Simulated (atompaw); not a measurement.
**A PAW (atompaw) potential for ytterbium, from input to tests**

Task: generate the file, and judge it by its logarithmic derivatives, its ghosts and its cutoff.

The numbers are computed with atompaw 4.2.0.5 (PBE, scalar-relativistic, spin-unpolarised reference atom).

**1. Settings**

Typed settings, in words:

```json
{
  "element": "ytterbium (Yb, Z = 70)",
  "type": "PAW",
  "frozen core": "[Kr]",
  "valence charge": "34",
  "reference configuration": "4d10 4f14 5s2 5p6 5d0 6s2 6p0",
  "partial waves": "5s (bound); 6s (bound); 5p (bound); 6p (bound, empty); 4d (bound); 5d (bound, empty); 4f (bound); 4f channel at 4.25 Ry",
  "local potential": "troulliermartins scheme with l = 4 at 0.5 Ry, radius 2.15 bohr",
  "core correction": "smooth core density matched at 1.85 bohr",
  "augmentation charge": "besselshape compensation charge, radius 2.30 bohr; PAW radius 3.00 bohr; waves and projectors: bloechl"
}
```

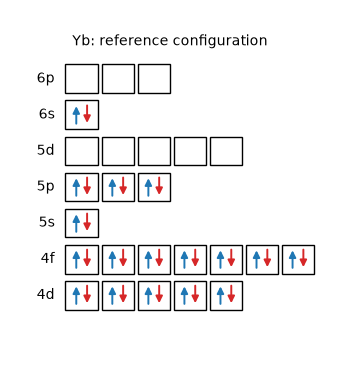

The outer shells as boxes. The arrows follow Hund's rule for the drawing; the calculation itself is spin-unpolarised.

An earlier all-electron run gives the scale for the radii.

All-electron outer shells of the reference configuration (PBE, scalar-relativistic, ld1.x):

```csv
shell,level (eV),outermost node (bohr),outermost maximum (bohr)
4s,-460.12,0.25,0.46
4p,-338.25,0.26,0.48
4d,-177.93,0.24,0.49
5s,-54.92,0.58,1.07
5p,-27.42,0.62,1.24
6s,-3.92,1.47,3.28
4f,-3.01,–,0.49
6p,-1.11,1.81,4.66
5d,-0.67,0.70,2.12
```

**2. Generation**

Yb.input reads:

```
Yb 70
GGA-PBE scalarrelativistic loggrid 2001 logderivrange -15 5 501
6 6 5 4 0 0
6 1 0
5 2 0
0 0 0
c
c
c
c
v
v
c
c
c
v
v
c
v
v
v
3
3.00 2.30 2.15 1.85
n
n
n
y
4.25
n
bloechl besselshape
4 0.5 troulliermartins
PWSCFOUT
UPFDX 0.0125d0 UPFXMIN -7.d0 UPFZMESH 70.d0
END
```

Command:

```sh
atompaw < Yb.input > Yb.log
```

What the program wrote to the file Yb (summary file):

```text
 Completed calculations for Yb (AE)

 Exchange-correlation type: GGA, Perdew-Burke-Ernzerhof

 Radial integration grid is logarithmic 
 r0 =   9.7284957E-05 h =   6.8099470E-03   n =      2001 rmax =   8.0000000E+01

 Scalar relativistic calculation

 AEatom converged in  72 iterations
   nz     =  70.00
   delta  =       1.908638266126E-15

 All Electron Orbital energies:         
  n  l      occupancy      energy
  1  0      2.0000000E+00 -4.5014853E+03
  2  0      2.0000000E+00 -7.6265601E+02
  3  0      2.0000000E+00 -1.7190184E+02
  4  0      2.0000000E+00 -3.3818710E+01
  5  0      2.0000000E+00 -4.0371736E+00
  6  0      2.0000000E+00 -2.8813372E-01
  2  1      6.0000000E+00 -6.7208929E+02
  3  1      6.0000000E+00 -1.4460612E+02
  4  1      6.0000000E+00 -2.4861437E+01
  5  1      6.0000000E+00 -2.0157664E+00
  6  1      0.0000000E+00 -8.1342736E-02
  3  2      1.0000000E+01 -1.1139965E+02
  4  2      1.0000000E+01 -1.3078161E+01
  5  2      0.0000000E+00 -4.9093277E-02
  4  3      1.4000000E+01 -2.2178771E-01

 Total energy
   Total                    :   -28119.60969856126758

 ---
 Completed calculations for Yb (SC)

 Exchange-correlation type: GGA, Perdew-Burke-Ernzerhof

 Radial integration grid is logarithmic 
 r0 =   9.7284957E-05 h =   6.8099470E-03   n =      2001 rmax =   8.0000000E+01

 Scalar relativistic calculation

 SCatom converged in   4 iterations
   nz     =  70.00
   delta  =       1.319817958278E-14

 Valence Electron Orbital energies:         
  n  l      occupancy      energy
   5  0      2.0000000E+00 -4.0371736E+00
   6  0      2.0000000E+00 -2.8813372E-01
   5  1      6.0000000E+00 -2.0157664E+00
   6  1      0.0000000E+00 -8.1342736E-02
   4  2      1.0000000E+01 -1.3078161E+01
   5  2      0.0000000E+00 -4.9093277E-02
   4  3      1.4000000E+01 -2.2178771E-01

 Total energy
   Total                    :   -28119.60969857184318
   Valence                  :    -1774.67117661787483

 PAW parameters: 
       lmax =            3
         rc =    3.0029675806369642     
        irc =         1519
   rc_shape =    2.3025177652348368     
    rc_vloc =    2.1509309685352718     
    rc_core =    1.8516453321051656     
   Vloc: Norm-conserving Troullier-Martins with l= 4;e=   5.0000E-01
   Projector type: Bloechl + Gram-Schmidt ortho.
   Bessel compensation charge shape zeroed at   2.3025E+00

 Number of basis functions     8
 No.   n  nodes  l      Energy         Cp coeff         Occ
  1    5    4    0   -0.4037174E+01 -0.4031803E+01  0.2000000E+01
  2    6    5    0   -0.2881337E+00 -0.5211262E+01  0.2000000E+01
  3    5    3    1   -0.2015766E+01 -0.2308434E+01  0.6000000E+01
  4    6    4    1   -0.8134274E-01 -0.3188874E+01  0.0000000E+00
  5    4    1    2   -0.1307816E+02  0.2307829E+02  0.1000000E+02
  6    5    2    2   -0.4909328E-01  0.1115717E+02  0.0000000E+00
  7    4    0    3   -0.2217877E+00  0.8367554E+01  0.1400000E+02
  8  999    1    3    0.4250000E+01 -0.2505616E+01  0.0000000E+00

 Eigenvalues of overlap operator (in the basis of projectors):
    1        1.21857525E-01
    2        4.31842724E-01
    3        1.04690462E+00
    4        6.10397525E+00
    5        1.10159183E+01
    6        1.36092744E+01
    7        1.85707006E+03
    8        1.31281625E+04

 Orbital leakage outside PAW augmentation regions
   orb  is_core?  %out_of_sphere
   1 0    T           0.00
   2 0    T           0.00
   3 0    T           0.00
   4 0    T           0.00
   5 0    F           0.12
   6 0    F          72.41
   2 1    T           0.00
   3 1    T           0.00
   4 1    T           0.00
   5 1    F           1.20
   6 1    F          93.53
   3 2    T           0.00
   4 2    F           0.00
   5 2    F          57.52
   4 3    F           0.64

 Summary of PAW energies
   Total valence energy     :  -1774.67118332987297
   Smooth energy            :      3.32121540436558
   One center               :  -1777.99239873423858
   Smooth kinetic           :     55.03872649839181
   Vloc energy              :    -33.38391383208533
   Smooth exch-corr         :    -24.58908130583287
   One-center xc            :   -560.95930895898482
```

Wall time 26 s (1 thread of AMD EPYC 9R45, shared host).

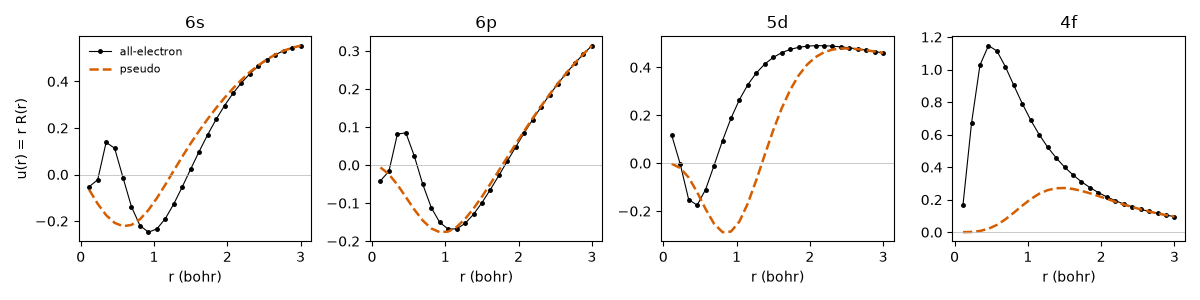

All-electron and pseudo partial waves (6s, 6p, 5d, 4f). The curves join 26 sampled radii, too few to resolve the innermost nodes.

**3. Does it scatter like the atom?**

Taken from the files of the generation run. The phase is arctan(r·u′/u) with u = r·R, unwrapped, with energies in Ry. A pole is an energy at which the radial function vanishes at the test radius. The pseudo phase is shifted by a multiple of π to meet the all-electron one at the reference energy. Levels narrower than the energy grid can be missing from the poles. The last column is the largest difference on the grid between −1 and +1 Ry.

```tsv
channel	radius (bohr)	reference (Ry)	poles AE	poles PS	window around the reference with phases within 0.05 rad (Ry)	largest difference near zero (rad)
s	3.00	-0.29	-4.01, 1.82	-4.01, 1.56, 4.78	below 1.8	0.017
p	3.00	-0.08	-1.93, 3.13	-1.93, 2.92	below 3.9	0.014
d	3.00	-0.05	0.66	0.75	below 1.0	0.039
f	3.00	-0.22	-0.22, 3.40	-0.22, 3.42	below 1.2	0.017
```

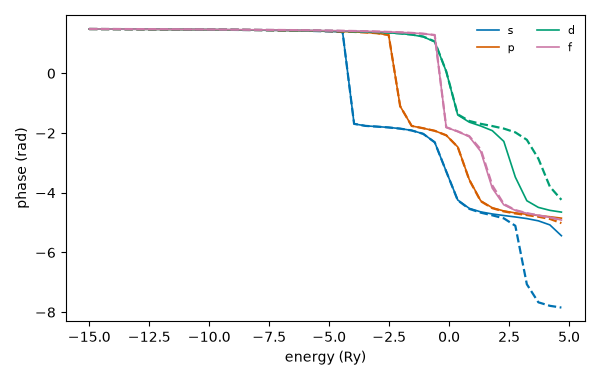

All-electron (solid) and pseudo (dashed) phases against energy.

**4. Plane-wave convergence, by spherical Bessel functions**

This step uses the generator's waves and projectors in a separate script. Basis: spherical Bessel functions vanishing at 20 bohr, q² up to the cutoff; potential fixed at the reference.

All-electron valence levels (Ry): 5s -4.0372, 6s -0.2881, 5p -2.0158, 6p -0.0813, 4d -13.0782, 5d -0.0491, 4f -0.2218. The lowest levels of each channel (Ry) by cutoff; the last column sums, over occupied levels, occupation times the distance from the level at 400 Ry. A positive value at high cutoff is not a bound level.

```
cutoff (Ry)     s #1     s #2     p #1     p #2      d #1     d #2     f #1  Σ f·Δε (mRy)
          8  -3.5868  -0.2734  -1.2637  -0.0559  -12.9089   0.0328   0.0978       11610.3
         12  -3.9572  -0.2831  -1.7499  -0.0728  -12.9969   0.0302   0.0978        7052.7
         18  -4.0318  -0.2874  -1.9772  -0.0798  -13.0511   0.0224  -0.0508        2907.7
         25  -4.0332  -0.2880  -2.0138  -0.0812  -13.0689   0.0024  -0.2052         344.9
         35  -4.0357  -0.2881  -2.0152  -0.0813  -13.0770  -0.0382  -0.2207          34.2
         45  -4.0370  -0.2881  -2.0156  -0.0813  -13.0780  -0.0480  -0.2217           3.8
         55  -4.0372  -0.2881  -2.0157  -0.0813  -13.0782  -0.0490  -0.2218           0.4
         70  -4.0372  -0.2881  -2.0158  -0.0813  -13.0782  -0.0491  -0.2218           0.1
        400  -4.0372  -0.2881  -2.0158  -0.0813  -13.0782  -0.0491  -0.2218           0.0
```

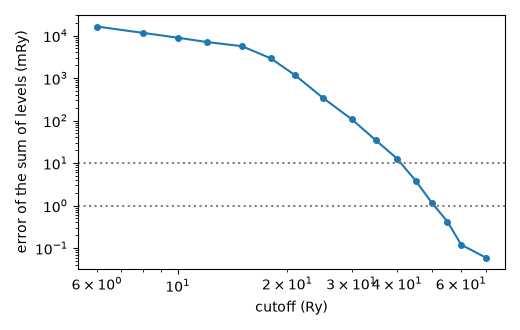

Occupation-weighted error of the valence levels against the cutoff; the dotted lines mark 10 and 1 mRy.

The sum stays within 10 mRy from 45 Ry and within 1 mRy from 55 Ry. The sum leaves out empty levels, which can need more. Ghost test: no level below the all-electron spectrum of its channel (s, p, d, f tested).

**5. Results**

| quantity | value |
| --- | --- |
| cutoffs for 10 and 1 mRy, occupied levels | 45 Ry and 55 Ry |
| bound ghosts | none found |
| largest phase difference near zero energy, channels read | 0.039 rad |
| lowest eigenvalue of the overlap (Bessel basis) | 0.348 (s) |
| share of valence orbitals outside the PAW sphere | 5s 0 %, 6s 72 %, 5p 1 %, 6p 94 %, 4d 0 %, 5d 58 %, 4f 1 % |
| UPF file | written |

It counts as of middling hardness, with 45 Ry needed at the looser tolerance. No bound ghost shows below the valence levels. Near zero energy the largest phase difference among the channels read is 0.04 rad, in the d channel. These are tests on the free atom; a crystal test is still owed.
